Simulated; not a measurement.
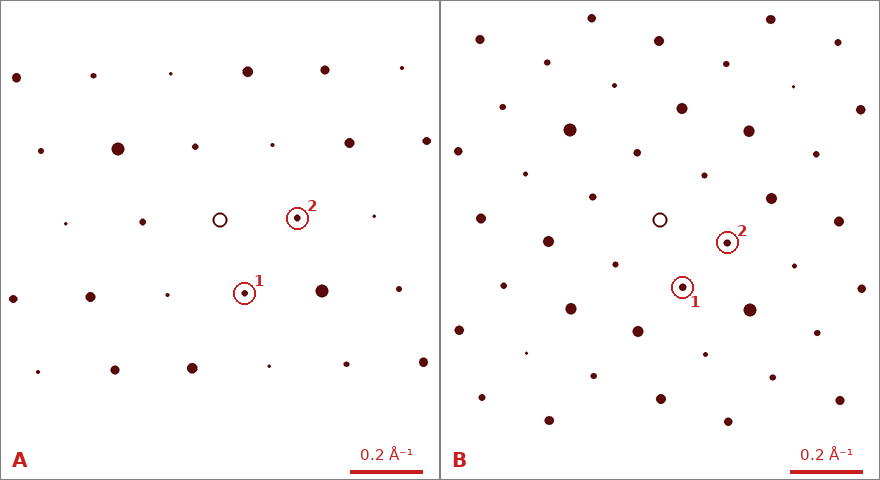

Kinematic electron diffraction patterns (120 kV, B = 0.5 Å², same scale) along [001] of the run's own cell, for the start and the end of one relaxation of BiP with the program, DFT PBE, scalar-relativistic, plane waves, PAW. k mesh 10×10×10. The start is a generated model structure, and the relaxation ends in the nearest stationary point of its symmetry, not necessarily the ground state. Spot 1 is -1 0 0 and spot 2 is 0 -1 0 in both.

Start structure:

```
Bi P
1.0
     2.86824   -3.88961    0.00000
     2.86824    3.88961    0.00000
     0.00000    0.00000    4.43148
Bi P
2 2
Direct
  0.85753 0.14247 0.25000
  0.14247 0.85753 0.75000
  0.56539 0.43461 0.75000
  0.43461 0.56539 0.25000
```

> Which pattern belongs to the start structure, and which to the relaxed one?

A is the start: its cell gives d(1) = 4.617 Å, d(2) = 4.617 Å and an angle of 72.8°. B is the relaxed structure, with d(1) = 5.014 Å (+8.6 %), d(2) = 5.014 Å (+8.6 %) and 52.5°.

> Name reflections whose intensity changes strongly on relaxation.

2 -2 0 goes from 24 to 55 % of the strongest spot; 1 -3 0 goes from 17 to 31 % of the strongest spot.

> Summarise the relaxation behind the change.

The volume changed by +6.7 % to 26.38 Å³ an atom; with the mean shift removed, the atoms moved by up to 0.11 Å relative to the cell; the space group stayed Cmcm (No. 63); the free energy fell by 170 meV an atom. Relaxed cell: a = 6.318 Å, b = 6.318 Å, c = 3.331 Å, α = 90.00°, β = 90.00°, γ = 127.47°.

The PBE cell relaxation behind this (4 atoms in its input) took 5.4 min of wall time on one thread of Intel Xeon 6975P-C (Granite Rapids), with a peak memory of 0.67 GiB. The command was `dft run input.yaml --threads 1 --pin off --max-ram 2560MiB --backend cpu --events-out ev --progress --plain --runs-dir out`. The host was shared with other jobs. The program was a development build.
